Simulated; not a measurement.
# The stack of H-SiSi-F chair under 1T-HfS2, shifted by a third of the diagonal between two gates

How do the bands of the stack of H-SiSi-F chair under 1T-HfS2, shifted by a third of the diagonal follow a displacement field between two gates?

Calculated with an electronic-structure code; plane-wave DFT, PBE-D3(BJ), built-in PAW.

## 1. Starting point

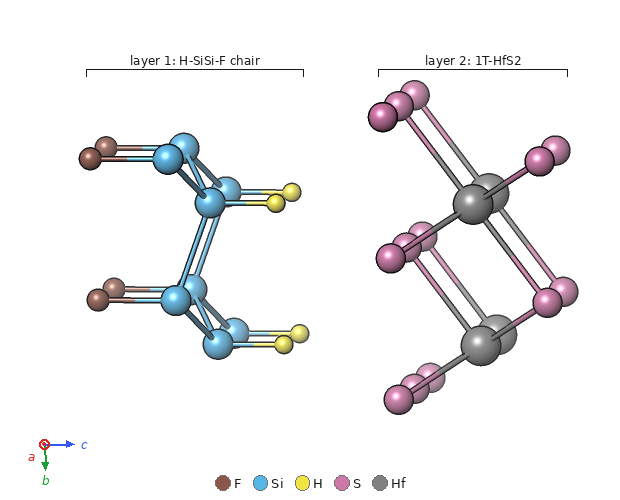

The cell as given, from the side, with the c axis across the page (fluorine brown, silicon blue, hydrogen yellow, sulfur pink, hafnium grey). 2×2×1 cells are drawn. Bonds to atoms that aren't drawn are left out. Some periodic images of atoms are drawn too.

The cell holds 7 atoms: 1 F, 2 Si, 1 H, 2 S and 1 Hf. Its edges and angles: a = 3.652 Å, b = 3.652 Å, c = 50.402 Å, α = 90.0°, β = 90.0°, γ = 120.0°. Regions: layer 1: H-SiSi-F chair, 4 atoms (1 F, 2 Si and 1 H); layer 2: 1T-HfS2, 3 atoms (2 S and 1 Hf). Vacuum lies along c.

## 2. Relaxing the slab

The starting cell is a guess, so the in-plane lattice and the atoms are relaxed first, with the slab cut off from its images along the normal.

Contents of input.yaml:

```yaml
crystal:
  lattice:
    - [3.6515, 0.0, 0.0]
    - [-1.82575, 3.1622917619, 0.0]
    - [0.0, 0.0, 50.4021591927]
  atoms:
    - { symbol: F, position: [0.6666666667, 0.3333333333, 0.4037525441] }
    - { symbol: Si, position: [0.6666666667, 0.3333333333, 0.4370844494] }
    - { symbol: Si, position: [0.3333333333, 0.6666666667, 0.4517663601] }
    - { symbol: H, position: [0.3333333333, 0.6666666667, 0.4799397563] }
    - { symbol: S, position: [0.0, 0.0, 0.532516869] }
    - { symbol: Hf, position: [0.3333333333, 0.6666666667, 0.5643821624] }
    - { symbol: S, position: [0.6666666667, 0.3333333333, 0.5962474559] }
  periodic: [true, true, false]
kpoints:
  mp_grid: { grid: [12, 12, 1] }
hamiltonian:
  xc: pbe
  dispersion: d3bj
scf:
  occupations: { method: fermi_dirac, width: 0.05 }
  convergence: { dr2_threshold: 1.0e-09 }
relax:
  f_tol: 0.004
  max_steps: 90
  cell: {}
output:
  write_potential: true
  write_density: true
  volumetric_format: npy
```

On the command line:

```console
> dft run input.yaml --threads 4 --pin off --max-ram 6144MiB --backend cpu --events-out ev --progress --plain --runs-dir out
```

Numbers of over 12 decimals in the logs are rounded to 6 here.

Output:

```text
Warning: relax.cell: scf.convergence.dr2_threshold = 1e-9 eV is looser than the 1.80331000637e-10 eV advised for a relaxation that steers and ends on the stress (1e-10 eV for each atom of the cell: 7, times the square of relax.cell.stress_2d_tol = 0.05 N/m over 19.7 Å (the atoms' height at the walk's start and 5 Å past either face), 2.538e-2 GPa, over a crystal's default 0.05). What an SCF threshold leaves in a stress goes as its square root, and in the free energy as the threshold itself, and one threshold admits the most on a small cell: [figures from the program's tests cut] Set scf.convergence.dr2_threshold to 1.80331000637e-10 eV or tighter. [rest of the remark cut]
Engine: dft, aarch64-unknown-linux-gnu
Pseudopotentials: kind: paw
Pseudopotential: F, paw, valence charge 7, recommended cutoff 420 eV (normal), F.paw
Pseudopotential: Si, paw, valence charge 4, recommended cutoff 420 eV (normal), Si.paw
Pseudopotential: H, paw, valence charge 1, recommended cutoff 420 eV (normal), H.paw
Pseudopotential: S, paw, valence charge 6, recommended cutoff 420 eV (normal), S.paw
Pseudopotential: Hf, paw, valence charge 26, recommended cutoff 420 eV (normal), Hf.paw
Functional definition: PBE
  parameter kappa = 0.804
  parameter beta = 0.066725
  exchange = pbe_x(kappa = kappa, mu = beta*pi^2/3)
  correlation = pbe_c(beta = beta)
Crystal: 7 atoms, lattice volume = 581.999 Å³
Basis set: ecut = 420 eV, 11173 PW (Γ), exchange–correlation on 50×50×720 points (8 copies of the dense FFT grid, shifted against one another)
Bands: 34, of which v1, the nominal top of the filled ones, is band 27 counted from 1 (26 counted from 0)
Symmetry: 6 space group operations
Space group: P3m1 (ITA 156), of the structure as read, at distance tolerance 8.3e-5 Å
k-points: 19 of 144 (time reversal used)
Non-local potential: F, projectors of the file, l = 0: 2, l = 1: 2, l = 2: 1
Non-local potential: Si, projectors of the file, l = 0: 2, l = 1: 2, l = 2: 2
Non-local potential: H, projectors of the file, l = 0: 2, l = 1: 1
Non-local potential: S, projectors of the file, l = 0: 2, l = 1: 2, l = 2: 2
Non-local potential: Hf, projectors of the file, l = 0: 3, l = 1: 2, l = 2: 2, l = 3: 3
PAW form: soft (Blöchl's): semilocal exchange-correlation on the pseudo side does not see the compensation charge
PAW one-centre angular grid: F, 110 points (default); XC on 64 Gauss nodes
PAW one-centre angular grid: Si, 110 points (default); XC on 64 Gauss nodes
PAW one-centre angular grid: H, 110 points (default); XC on 64 Gauss nodes
PAW one-centre angular grid: S, 110 points (default); XC on 64 Gauss nodes
PAW one-centre angular grid: Hf, 590 points (default); XC on 64 Gauss nodes
Initial density: superposition of atomic densities (neutral atoms: chi_scale 0, normalization atom), corrected by the library's trained network
Initial wavefunctions: pseudopotential atomic-orbital guess
Functional: x = pbe(κ = 0.804, μ = 0.219515), c = pbe(β = 0.066725)
SCF iter   1: F=—  HF=-19627.179905 eV  |F-HF|=—  |Δ(HF+E_count)|=         —  Δρ=1.34e-3  dr2=7.42e-2  ethr=1.77e-3  ⟨swp⟩=14.4  Hψ=4949  notcnv=0  defer=3
preconditioner: auto → LDOS  [metal: Δε(μ)=0.050 eV  Ē_g=10.745 eV  σ=0.050 eV  W_gap=0.25  n_scr=28 (ndim 8)  ℏωp=10.2 eV  f_vac=0.751  D(μ)=1.03/eV (n_scr^D=8)  β→1.0]
SCF iter   2: F=—  HF=-19627.184043 eV  |F-HF|=—  |Δ(HF+E_count)|=   4.14e-3  Δρ=1.19e-3  dr2=3.06e-2  ethr=1.37e-4  ⟨swp⟩=4.3  Hψ=1474  notcnv=0  defer=31
SCF iter   3: F=—  HF=-19627.178312 eV  |F-HF|=—  |Δ(HF+E_count)|=   5.73e-3  Δρ=2.81e-4  dr2=2.15e-3  ethr=5.67e-5  ⟨swp⟩=3.3  Hψ=1228  notcnv=0  defer=31
SCF iter   4: F=—  HF=-19627.178135 eV  |F-HF|=—  |Δ(HF+E_count)|=   1.77e-4  Δρ=1.15e-4  dr2=2.53e-4  ethr=3.97e-6  ⟨swp⟩=2.9  Hψ=1025  notcnv=0  defer=31
SCF iter   5: F=—  HF=-19627.178135 eV  |F-HF|=—  |Δ(HF+E_count)|=   2.31e-7  Δρ=3.41e-5  dr2=6.90e-6  ethr=4.69e-7  ⟨swp⟩=3.1  Hψ=1164  notcnv=0  defer=31
SCF iter   6: F=—  HF=-19627.178229 eV  |F-HF|=—  |Δ(HF+E_count)|=   9.45e-5  Δρ=1.25e-5  dr2=1.12e-6  ethr=1.28e-8  ⟨swp⟩=3.5  Hψ=1512  notcnv=0  defer=31
SCF iter   7: F=—  HF=-19627.178268 eV  |F-HF|=—  |Δ(HF+E_count)|=   3.83e-5  Δρ=4.35e-6  dr2=1.37e-7  ethr=2.08e-9  ⟨swp⟩=3.3  Hψ=1398  notcnv=0  defer=28
SCF iter   8: F=—  HF=-19627.178268 eV  |F-HF|=—  |Δ(HF+E_count)|=   4.40e-7  Δρ=1.45e-6  dr2=1.02e-8  ethr=2.53e-10  ⟨swp⟩=2.9  Hψ=1104  notcnv=0  defer=28
SCF iter   9: F=—  HF=-19627.178268 eV  |F-HF|=—  |Δ(HF+E_count)|=   9.10e-8  Δρ=5.57e-7  dr2=1.25e-9  ethr=1.88e-11  ⟨swp⟩=3.2  Hψ=1424  notcnv=0  defer=28
SCF iter  10: F=-19627.178268 eV  HF=-19627.178268 eV  |F-HF|=5.02e-9  |Δ(HF+E_count)|=   2.74e-8  Δρ=1.76e-7  dr2=3.39e-10  ethr=1.85e-12  ⟨swp⟩=11.8  Hψ=5250  notcnv=0
SCF 1 converged in 10 iterations: F = -19627.178268 eV  dr2 = 3.39e-10
  greatest PAW one-centre occupation: 0.999 electrons in one spin orbital (limit 2), on the Hf atom at site 5 (counted from 0), in its partial waves of l = 0
relax step   1: F+E_penalty+E_count = -19627.17826812 eV  Δ(F+E_penalty+E_count) = +0.000e0 eV  max|allowed force component| = 2.524e0 eV/Å  Δτ_max = 0.0000 Å  P = +2.030 N/m  Ω = 581.999 Å³  fix = [c, alpha, beta]  reactions: c +0.000 N/m  (10 SCF iters, accepted)
Crystal: 7 atoms, lattice volume = 586.288 Å³
Basis set: ecut = 420 eV, 11365 PW (Γ), exchange–correlation on 50×50×720 points (8 copies of the dense FFT grid, shifted against one another)
Initial density: handed on by an earlier stage of this run
Initial wavefunctions: those handed on with the density
iter 1 solved again at ethr=4.89e-4 eV; its pass at ethr=3.10e-3 eV (dr2=2.64e-1 eV) is discarded
SCF iter   1: F=—  HF=-19627.661163 eV  |F-HF|=—  |Δ(HF+E_count)|=         —  Δρ=4.02e-3  dr2=3.11e-1  ethr=4.89e-4  ⟨swp⟩=2.5  Hψ=4627  notcnv=0  defer=1
eigensolver tolerance schedule calibrated: the retry pair's looser diagonalisation under-reported the residual by θ = 0.15 (0.19/decade); ethr = c·dr2/N_el runs at the constant in force after the calibration composes with the one it found (an armed cap, an earlier calibration), c = 2.8e-2
preconditioner: auto → LDOS  [metal: Δε(μ)=0.042 eV  Ē_g=10.922 eV  σ=0.050 eV  W_gap=0.20  n_scr=28 (ndim 8)  ℏωp=10.2 eV  f_vac=0.755  D(μ)=1.05/eV (n_scr^D=8)  β→1.0]
SCF iter   2: F=—  HF=-19627.656124 eV  |F-HF|=—  |Δ(HF+E_count)|=   5.04e-3  Δρ=3.42e-3  dr2=2.67e-1  ethr=1.61e-4  ⟨swp⟩=5.7  Hψ=2102  notcnv=0  defer=2
SCF iter   3: F=—  HF=-19627.598862 eV  |F-HF|=—  |Δ(HF+E_count)|=   5.73e-2  Δρ=6.10e-4  dr2=8.59e-3  ethr=1.38e-4  ⟨swp⟩=4.2  Hψ=1609  notcnv=0  defer=24
[...]
relax step   5: F+E_penalty+E_count = -19627.71315196 eV  Δ(F+E_penalty+E_count) = -1.197e-3 eV  max|allowed force component| = 3.220e-2 eV/Å  Δτ_max = 0.0688 Å  P = +0.008 N/m  Ω = 608.985 Å³  energy of the carried Pulay correction = -5.045e-3 eV  fix = [c, alpha, beta]  reactions: c +0.000 N/m  (10 SCF iters, accepted)
[...]
relax step   6: F+E_penalty+E_count = -19627.71336877 eV  Δ(F+E_penalty+E_count) = -2.168e-4 eV  max|allowed force component| = 3.773e-3 eV/Å  Δτ_max = 0.0178 Å  P = +0.004 N/m  Ω = 608.957 Å³  energy of the carried Pulay correction = -5.040e-3 eV  fix = [c, alpha, beta]  reactions: c +0.000 N/m  (8 SCF iters, accepted)
[...]
relax step   7: F+E_penalty+E_count = -19627.72020149 eV  Δ(F+E_penalty+E_count) = -6.833e-3 eV  max|allowed force component| = 2.090e-3 eV/Å  Δτ_max = 0.0000 Å  P = +0.122 N/m  Ω = 608.957 Å³  fix = [c, alpha, beta]  reactions: c +0.000 N/m  stress off target by 1.22e-1 N/m on what of the cell is left free  SCF on the basis re-selected at this cell (its energy is not comparable with the rows above)  (6 SCF iters)
[...]
relax step   8: F+E_penalty+E_count = -19627.72012290 eV  Δ(F+E_penalty+E_count) = +7.859e-5 eV  max|allowed force component| = 5.343e-3 eV/Å  Δτ_max = 0.0053 Å  P = +0.013 N/m  Ω = 609.830 Å³  energy of the carried Pulay correction = -1.579e-4 eV  fix = [c, alpha, beta]  reactions: c +0.000 N/m  (8 SCF iters, accepted)
[...]
relax step   9: F+E_penalty+E_count = -19627.72010186 eV  Δ(F+E_penalty+E_count) = +2.104e-5 eV  max|allowed force component| = 6.059e-4 eV/Å  Δτ_max = 0.0004 Å  P = +0.002 N/m  Ω = 609.956 Å³  energy of the carried Pulay correction = -1.810e-4 eV  fix = [c, alpha, beta]  reactions: c +0.000 N/m  (6 SCF iters, accepted)
iter 1 solved again at ethr=2.45e-7 eV; its pass at ethr=3.10e-3 eV (dr2=1.32e-4 eV) is discarded
SCF iter   1: F=—  HF=-19627.720342 eV  |F-HF|=—  |Δ(HF+E_count)|=         —  Δρ=8.41e-6  dr2=8.50e-8  ethr=2.45e-7  ⟨swp⟩=5.6  Hψ=7757  notcnv=0
eigensolver tolerance schedule: the retry pair's looser diagonalisation over-reported the residual by 1553.05 of it (diagonalisation noise at 0.14 of the residual, at the tolerance the schedule requests for it); recorded, not acted on — ethr = c·dr2/N_el stays at c = 1.0e-1
preconditioner: auto → LDOS  [insulator: Δε(μ)=0.155 eV  Ē_g=10.899 eV  σ=0.050 eV  W_gap=0.61  n_scr=28 (ndim 8)  ℏωp=10.0 eV  f_vac=0.766  D(μ)=0.70/eV (n_scr^D=6)  ε∞_Penn≈1.8  β→1.0]
SCF iter   2: F=—  HF=-19627.720294 eV  |F-HF|=—  |Δ(HF+E_count)|=   4.82e-5  Δρ=9.11e-6  dr2=3.79e-7  ethr=1.57e-10  ⟨swp⟩=5.4  Hψ=2300  notcnv=0
SCF iter   3: F=—  HF=-19627.720294 eV  |F-HF|=—  |Δ(HF+E_count)|=   8.89e-8  Δρ=2.18e-6  dr2=1.42e-8  ethr=1.57e-10  ⟨swp⟩=3.9  Hψ=1564  notcnv=0
SCF iter   4: F=—  HF=-19627.720293 eV  |F-HF|=—  |Δ(HF+E_count)|=   5.76e-7  Δρ=1.37e-6  dr2=7.86e-9  ethr=2.62e-11  ⟨swp⟩=2.8  Hψ=1208  notcnv=0
SCF iter   5: F=—  HF=-19627.720294 eV  |F-HF|=—  |Δ(HF+E_count)|=   5.47e-7  Δρ=3.78e-7  dr2=4.70e-9  ethr=1.45e-11  ⟨swp⟩=2.9  Hψ=1229  notcnv=0
SCF iter   6: F=-19627.720294 eV  HF=-19627.720294 eV  |F-HF|=7.53e-8  |Δ(HF+E_count)|=   4.13e-8  Δρ=8.43e-8  dr2=4.22e-11  ethr=1.85e-12  ⟨swp⟩=15.5  Hψ=6463  notcnv=0
SCF 10 converged in 6 iterations: F = -19627.720294 eV  dr2 = 4.22e-11
relax step  10: F+E_penalty+E_count = -19627.72029393 eV  Δ(F+E_penalty+E_count) = -1.921e-4 eV  max|allowed force component| = 6.713e-4 eV/Å  Δτ_max = 0.0000 Å  P = +0.004 N/m  Ω = 609.956 Å³  fix = [c, alpha, beta]  reactions: c +0.000 N/m  stress off target by 3.82e-3 N/m on what of the cell is left free  SCF on the basis re-selected at this cell (its energy is not comparable with the rows above)  (6 SCF iters)
basis re-selected at this cell: Δ(F+E_penalty+E_count) = -1.921e-4 eV, ΔP = +0.001 N/m vs the last step (what re-selecting the basis moved, of the pressure what is left beyond the Pulay correction that the steps carried, after the strain that the cell walked since its last selection, with what the two solves' SCF thresholds leave and, on support functions, any second-order correction that the steps lacked; it is no m [...]
WARN: The output density's exchange-correlation potential varies sharply where the density is thin. Do not read a vacuum level from v_tot or v_xc, or from such a field of the output density. On a cell that repeats whose density bears no net charge and no dipole along the vacuum's axis use v_es (v_loc + v_h of the components); under efield.dipole_correction with no amplitude use v_es + v_field, which holds any externa [...]
SCF converged after 6 iterations
Free energy (F): -19627.720294 eV
Harris-Foulkes:  -19627.720294 eV  (|F-HF|=7.53e-8)
Internal energy: -19627.714358 eV  (E = F + TS)
E sigma→0 (E₀):  -19627.717326 eV
Entropy (-TS):   -0.005935 eV (-0.848 meV/atom)
Fermi energy:    -5.815123 eV
--- Per-component energies (eV) ---
  E_band       = -1040.517466
  E_kinetic    = 935.027363
  E_local      = -210729.814950  (includes V_loc(G=0)·N_el)
  E_nonlocal   = -1060.139580
  E_hartree    = 104558.479160
  E_xc         = -692.488835
  E_vxc        = -646.995325  (∫ρ·V_xc dr)
  E_paw        = -9353.735618  (= ΣΔE_a)
  E_vpaw       = 1344.446079  (= ΣTr[D̂ρ^β])
  E_aug_tail   = 0.000873  (compensation charges beyond the density's cutoff)
  E_ewald      = 96716.211459
  E_disp       = -1.254230  (pairwise vdW)
  E_smearing   = -0.005935  (= −TS)
  E_closure    = -0.000000  (closes the sum)
  Σ components = -19627.720294   (vs F -19627.720294, Δ=0.00e0)
--- Forces (eV/Å), atoms counted from 1 ---
  atom   1  F     -0.00000000    -0.00000000    -0.00067681
  atom   2  Si     0.00000000     0.00000000     0.00002813
  atom   3  Si    -0.00000000    -0.00000000     0.00013165
  atom   4  H     -0.00000000    -0.00000000     0.00045746
  atom   5  S      0.00000000     0.00000000    -0.00034458
  atom   6  Hf    -0.00000000    -0.00000000     0.00035201
  atom   7  S     -0.00000000    -0.00000000     0.00001388
  max |Σ_I F_I| component: 3.83e-5 eV/Å
--- 2D stress c σ (N/m, compression-positive) ---
        0.003821      -0.000000      -0.000000
       -0.000000       0.003821      -0.000000
       -0.000000      -0.000000       0.000000
  P = ½ c Tr σ = 0.0038 N/m
--- Band table (eV; the first three rows and the last of 19) ---
  k-point 0: bands = [... 23 lower, -7.3508, -7.3508, -5.7605, -5.7605, -5.2165, -5.2165, -4.3718, -4.2177, ... 3 higher]
  k-point 1: bands = [... 23 lower, -7.6710, -7.5301, -6.3949, -5.9274, -5.1753, -4.9882, -4.1947, -3.9461, ... 3 higher]
  k-point 2: bands = [... 23 lower, -7.8859, -7.6294, -7.4038, -6.2961, -5.2709, -4.5057, -3.8432, -3.6939, ... 3 higher]
  k-point 18: bands = [... 23 lower, -9.1987, -8.9074, -8.8931, -8.5982, -4.6529, -3.6993, -3.6572, -2.5799, ... 3 higher]
  the weakly bound empty levels are not read free of the cell's end (no_gap_told)
--- Relaxed structure (8 steps of the walk, 8 accepted, 2 SCFs on fresh bases) ---
  F+E_penalty+E_count = -19627.72029393 eV   max|allowed force component| = 6.713e-4 eV/Å   (the final SCF, on the basis selected at the relaxed cell)
  cell:  # Å, volume = 609.9563 Å³
    - [3.738174, 6.415146782186058e-18, 0]
    - [-1.869087, 3.237353, 0]
    - [0, 0, 50.4021591927]
  atoms:
    - { symbol: F, position: [0.666667, 0.333333, 0.408855] }
    - { symbol: Si, position: [0.666667, 0.333333, 0.440948] }
    - { symbol: Si, position: [0.333333, 0.666667, 0.456657] }
    - { symbol: H, position: [0.333333, 0.666667, 0.486315] }
    - { symbol: S, position: [2.7807913907583317e-18, 0, 0.529795] }
    - { symbol: Hf, position: [0.333333, 0.666667, 0.557707] }
    - { symbol: S, position: [0.666667, 0.333333, 0.585412] }
```

Wall time 1.7 min (4 threads of Arm Neoverse V2, shared host); peak memory 1.2 GiB; 6.7 min of CPU time.

Relaxation path:

```
step  energy less that of the first step (eV)  largest force component (eV/Å)  volume (Å³)
   1                                   0.0000                          2.5240       582.00
   2                                  -0.4199                          1.3967       586.29
   3                                  -0.5162                          0.5664       599.77
   4                                  -0.5337                          0.0762       607.63
   5                                  -0.5349                          0.0322       608.99
   6                                  -0.5351                          0.0038       608.96
  7*                                  -0.5419                          0.0021       608.96
   8                                  -0.5419                          0.0053       609.83
   9                                  -0.5418                          0.0006       609.96
 10*                                  -0.5420                          0.0007       609.96
```

Relaxation steps marked * repeat the geometry before them on a plane-wave basis chosen anew for their cell, so energy and pressure can jump there.

Forces are held to the 6 operations that the run works with; a distortion that breaks them can't arise in this run.

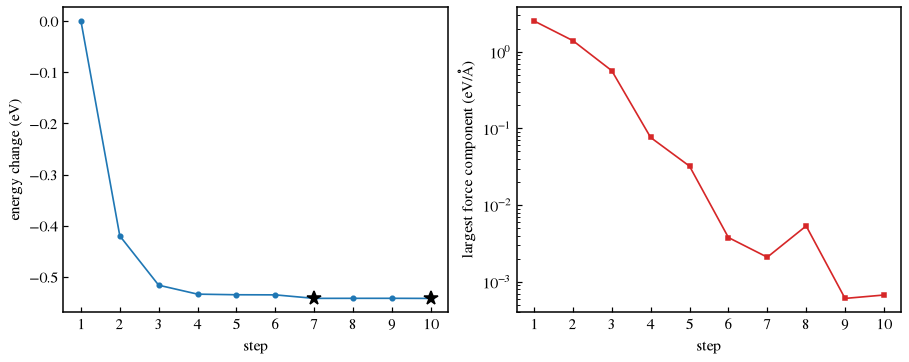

Energy and largest force along the relaxation. Stars mark steps on a basis chosen anew.

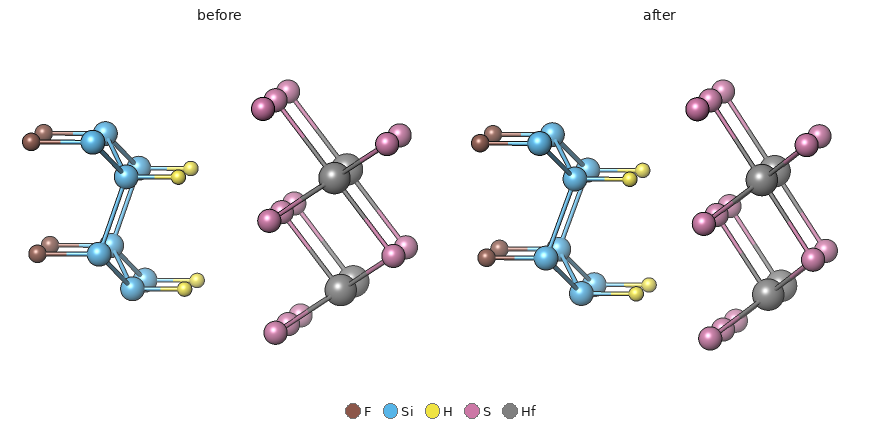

Before and after, at one scale. Bonds to atoms that aren't drawn are left out.

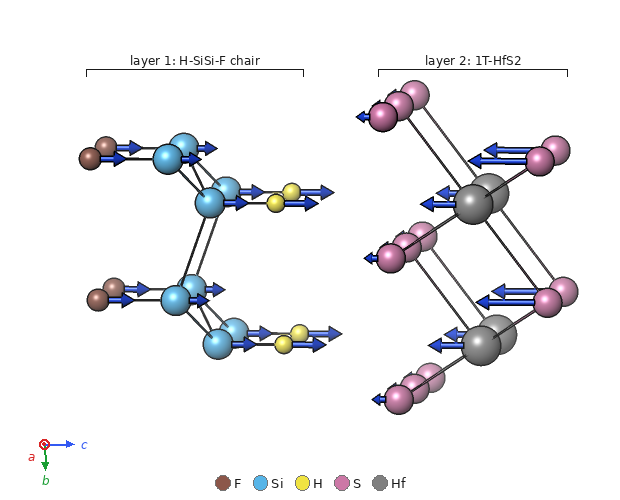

Displacements in the relaxation, exaggerated, measured against the changing cell; the longest in the cell stands for 0.55 Å. Bonds to atoms that aren't drawn are left out. 2×2×1 cells are drawn. Some periodic images of atoms are drawn too.

```
cell as run  before  after  change
      a (Å)   3.652  3.738  +2.4 %
      b (Å)   3.652  3.738  +2.4 %
```

The atoms that moved most (Å, along periodic axes as changes of fractional coordinates times the final cell, across vacuum about the mean position):

```
atom     dx     dy      dz  length
  S7  0.000  0.000  -0.546   0.546
 Hf6  0.000  0.000  -0.336   0.336
  H4  0.000  0.000   0.321   0.321
  F1  0.000  0.000   0.257   0.257
 Si3  0.000  0.000   0.246   0.246
 Si2  0.000  0.000   0.195   0.195
  S5  0.000  0.000  -0.137   0.137
```

This step gave:

| Quantity | Value |
| --- | --- |
| energy at zero smearing | -19627.7173 eV |

The lattice constant a goes from 3.652 to 3.738 Å.

[end of part 1 of 3]

[Logs are printed without paths, hosts, clocks, repeated set-up lines and the standing remarks that a program may print on its own settings, such as how far it seeks lower states.]

[Hosts, paths, dates, database ids (printed as entryN), source tags and the programs' standing remarks are cut or masked in the printed files.]

[Maps of the electrostatic potential energy from the program leave out the sawtooth potential of an applied field or a dipole correction, so their vacuum need not be flat; planar profiles and work functions include it.]
